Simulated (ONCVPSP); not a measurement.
**Pseudopotential generation for Bi**

System: bismuth (Bi, Z = 83), core [Xe] 4f14 5d10, reference valence 6s2 6p2 (an ion of charge +1), valence charge 5.
Method: ONCV potential, PBE, fully relativistic, made with ONCVPSP 4.0.1.

**Input file**
```
# ATOM AND REFERENCE CONFIGURATION
# atsym  z   nc   nv     iexc    psfile
  Bi 83.00   13    2        4      upf
#
#   n    l    f
    1    0    2.00
    2    0    2.00
    2    1    6.00
    3    0    2.00
    3    1    6.00
    3    2   10.00
    4    0    2.00
    4    1    6.00
    4    2   10.00
    4    3   14.00
    5    0    2.00
    5    1    6.00
    5    2   10.00
    6    0    2.00
    6    1    2.00
#
# PSEUDOPOTENTIAL AND OPTIMIZATION
# lmax
    2
#
#   l,   rc,      ep,       ncon, nbas, qcut
    0    1.55    0.00    4    7    4.80
    1    1.80    0.00    4    8    5.00
    2    1.45    0.40    3    6    7.40
#
# LOCAL POTENTIAL
# lloc, lpopt,  rc(5),   dvloc0
    4    5    1.35    0.00
#
# VANDERBILT-KLEINMAN-BYLANDER PROJECTORs
# l, nproj, debl
    0    2    0.30
    1    3    1.80
    2    2    3.40
#
# MODEL CORE CHARGE
# icmod, fcfact, rcfact
    3    2.00    1.35
#
# LOG DERIVATIVE ANALYSIS
# epsh1, epsh2, depsh
   -2.00    5.00    0.02
#
# OUTPUT GRID
# rlmax, drl
    6.00    0.01
#
# TEST CONFIGURATIONS
# ncnf
    4
# nvcnf
#   n    l    f
    2
    6    0    2.00
    6    1    3.00
#
    2
    6    0    2.00
    6    1    1.00
#
    2
    6    0    2.00
    6    1    0.00
#
    2
    6    0    1.00
    6    1    3.00
#
```

Run as:
```bash
oncvpspr.x < Bi.dat > Bi.out
```

**Output (extracts)**
```
ONCVPSP  (Optimized Norm-Conservinng Vanderbilt PSeudopotential)
relativistic version 4.0.1

#   n    l    f        energy (Ha)
    1    0    2.00    -3.3269397D+03
    2    0    2.00    -5.9744705D+02
    2    1    6.00    -4.8866782D+02    -5.7393378D+02
    3    0    2.00    -1.4441973D+02
    3    1    6.00    -1.1472502D+02    -1.3381691D+02
    3    2   10.00    -9.3349534D+01    -9.7395796D+01
    4    0    2.00    -3.3375379D+01
    4    1    6.00    -2.4063154D+01    -2.8767987D+01
    4    2   10.00    -1.5704785D+01    -1.6582649D+01
    4    3   14.00    -5.7966575D+00    -5.9984049D+00
    5    0    2.00    -6.0777077D+00
    5    1    6.00    -3.5765024D+00    -4.4821557D+00
    5    2   10.00    -1.2449916D+00    -1.3554585D+00
    6    0    2.00    -8.0998988D-01
    6    1    2.00    -3.9778720D-01    -4.8257537D-01

Reference configufation results
  iterations    19
  all-electron total energy (Ha)   -2.15811648D+04

Begin loop to  construct optimized pseudo wave functions
and semi-local pseudopoentials for all angular momenta

WARNING wellstate: negative energy specified for n= 7 l=  0
WARNING scattering state with energy  0.25000000
WARNING will be used for the first projector

   Wellstate for l =  0  n =  7 kap= -1
     eigenvalue =   0.2500
     asymptotic potential =   0.7500
     half-point radius =  3.8753

Calculating optimized projector #   1

 for l=   0

    Fraction of norm inside rc  0.191608
    Optimizing pswf for qcut=   4.80 a_B^-1,  ecut=  11.51 Ha

optimize: ERROR ps0norm > uunorm, code will stop
```

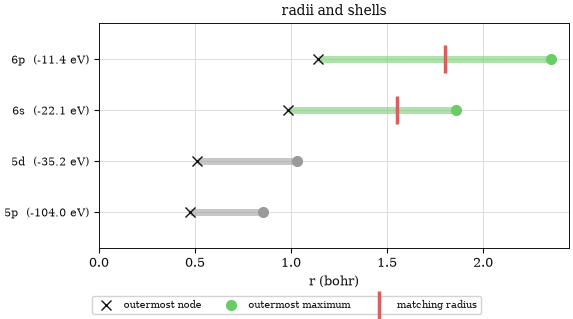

Fig. 1: Outer shells of the all-electron reference atom: each bar runs from the outermost node (or the nucleus) to the outermost maximum of u(r); the tick is the radius chosen for the pseudo-wave. Shells without a tick have no pseudo-wave of their own. Levels, nodes and maxima are from ld1.x, scalar-relativistic.

- Radii against the shells: 6s: 1.55 bohr, between node and maximum; 6p: 1.80 bohr, between node and maximum.

**What the run reported**

| quantity | value |
| --- | --- |
| outcome | ended with an error |
| hardware | 1 CPU thread, shared host |

**What went wrong**

The generator stopped with the message “optimize: ERROR ps0norm > uunorm, code will stop”. In words: the continuity conditions at rc already need more norm inside rc than the all-electron wave has, so norm conservation cannot be met. It was at work on the s channel when it stopped.

Time and hardware: the ONCVPSP run behind this lasted 0.32 s of wall time on one thread (processor not recorded).
